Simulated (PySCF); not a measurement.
## NMR shielding calculation, with input and output: C$_{3}$H$_{2}$ClN

System: C$_{3}$H$_{2}$ClN, SMILES C=C(Cl)C#N.
Method: GIAO B3LYP/pcSseg-1 NMR shielding, non-relativistic, gas phase (PySCF 2.14.0).

The geometry comes from this level: GFN2-xTB, MD frame at 8100 fs, 220 K. Figures and captions count atoms from 1; the log counts them from 0 in places.

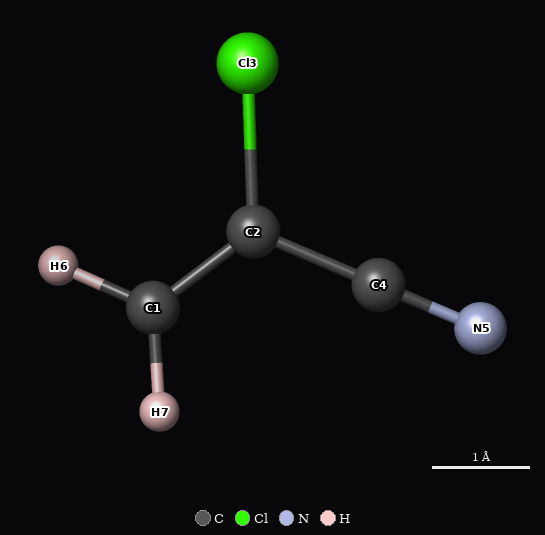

Fig. 1: The structure (ball-and-stick view, seen at a tilt; atoms are numbered from 1 in the order of the input).

## The input
```
{"job": {"kind": "nmr", "xc": "B3LYP", "basis": "pcSseg-1", "pop": false}, "charge": 0, "multiplicity": 1}
C     -8.948312    -0.200131     1.458727
C     -7.750944    -0.719943     1.349063
Cl    -6.381977     0.048907     0.581656
C     -7.496101    -2.009156     1.874027
N     -7.318615    -3.096412     2.214029
H     -9.191216     0.697784     0.867857
H     -9.757441    -0.673509     1.997527
```

The first line tells a small driver script what to run in PySCF; the rest is the geometry in Å.

Machine: 1 CPU thread, shared host.

Command:
```bash
OMP_NUM_THREADS=1 python <driver script> task.json out
```

## The program's output
```
coarse grid: 7184 points
cycle   1  E = -630.3146971256  dE =  6.903e-01  |g| = 4.769e-01  |ddm| = 2.675e+00
cycle   2  E = -630.0807450474  dE =  2.340e-01  |g| = 1.134e+00  |ddm| = 1.381e+00
cycle   3  E = -630.3672147455  dE = -2.865e-01  |g| = 1.047e-01  |ddm| = 9.649e-01
cycle   4  E = -630.3689550932  dE = -1.740e-03  |g| = 5.756e-02  |ddm| = 1.016e-01
cycle   5  E = -630.3696906243  dE = -7.355e-04  |g| = 1.919e-02  |ddm| = 6.033e-02
cycle   6  E = -630.3697911257  dE = -1.005e-04  |g| = 1.117e-03  |ddm| = 1.927e-02
cycle   7  E = -630.3697913105  dE = -1.848e-07  |g| = 3.000e-04  |ddm| = 1.308e-03
final grid: 67112 points
cycle   8  E = -630.4034925766  dE = -1.163e-05  |g| = 3.263e-03  |ddm| = 1.191e-02
cycle   9  E = -630.4034903779  dE =  2.199e-06  |g| = 4.342e-03  |ddm| = 6.855e-03
cycle  10  E = -630.4034951104  dE = -4.732e-06  |g| = 1.052e-03  |ddm| = 4.861e-03
cycle  11  E = -630.4034953280  dE = -2.176e-07  |g| = 4.029e-04  |ddm| = 1.030e-03
cycle  12  E = -630.4034953615  dE = -3.355e-08  |g| = 5.914e-05  |ddm| = 3.063e-04
cycle  13  E = -630.4034953621  dE = -5.807e-10  |g| = 3.745e-05  |ddm| = 8.386e-05
cycle  14  E = -630.4034953624  dE = -3.384e-10  |g| = 9.008e-06  |ddm| = 3.603e-05
```

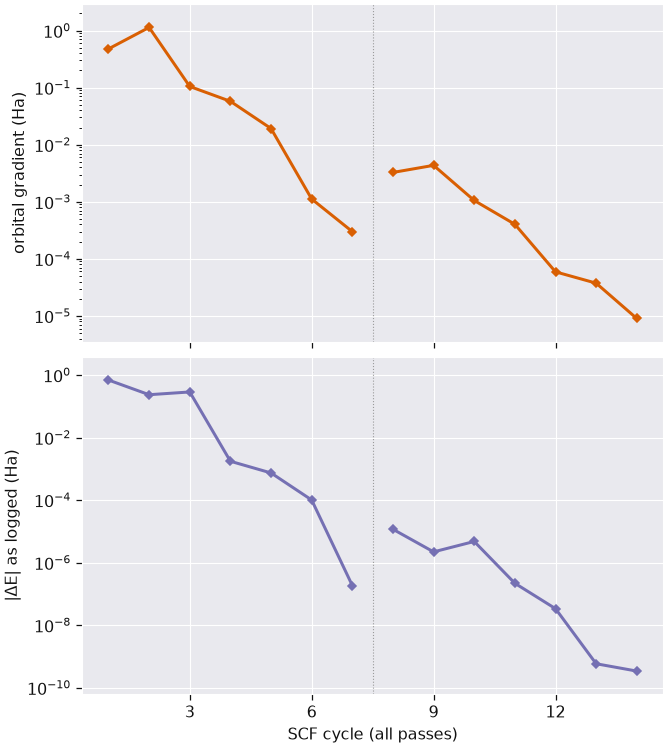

Fig. 2: Convergence of the self-consistent field: orbital gradient and size of the energy change against the SCF cycle. The dotted line marks the change from a coarse to the final integration grid. The first 7 cycles use a coarse grid, the final grid takes over at cycle 8, and the field converges after 14 cycles in all.

```
converged SCF energy = -630.4034953624

GIAO shielding tensors (ppm)
atom      isotropic    diamagn.    paramagn.     s11        s22        s33       span
  0 C       44.283     238.662    -194.379    -74.702     60.764    146.787    221.488
  1 C       55.840     250.545    -194.706    -46.449     92.964    121.005    167.454
  2 Cl     634.239    1158.866    -524.627    406.771    509.249    986.697    579.926
  3 C       61.469     256.944    -195.475    -62.054    -49.464    295.926    357.981
  4 N      -58.524     341.337    -399.862   -213.546   -189.807    227.779    441.325
  5 H       25.517      26.520      -1.003     22.177     24.018     30.355      8.178
  6 H       25.280      16.787       8.492     21.750     24.762     29.327      7.577
```

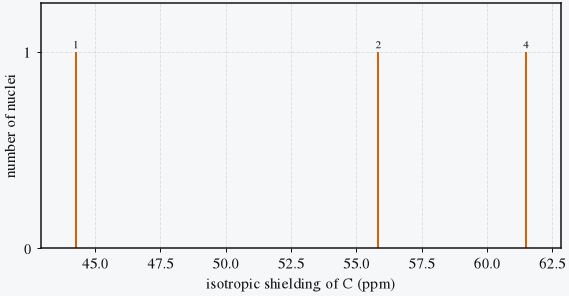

Fig. 3: Isotropic shieldings of the carbon nuclei in this fixed geometry, labelled by atom number; shielding grows to the right, so chemical shift grows to the left. The least shielded is C1 (44.3 ppm), the most shielded C4 (61.5 ppm).

## Summary

| quantity | value |
| --- | --- |
| outcome | converged |
| total energy | −630.403495 hartree |
| HOMO | −8.17 eV |
| LUMO | −2.17 eV |
| dipole moment | 3.48 D |
| isotropic shielding, C | 44.3 to 61.5 ppm |
| isotropic shielding, Cl | 634.2 ppm |
| isotropic shielding, N | −58.5 ppm |
| isotropic shielding, H | 25.3 to 25.5 ppm |
| wall time | 4 s |
| peak memory | 0.47 GiB |

Hardware: one thread of AMD EPYC 7B13. The machine was shared with other jobs.
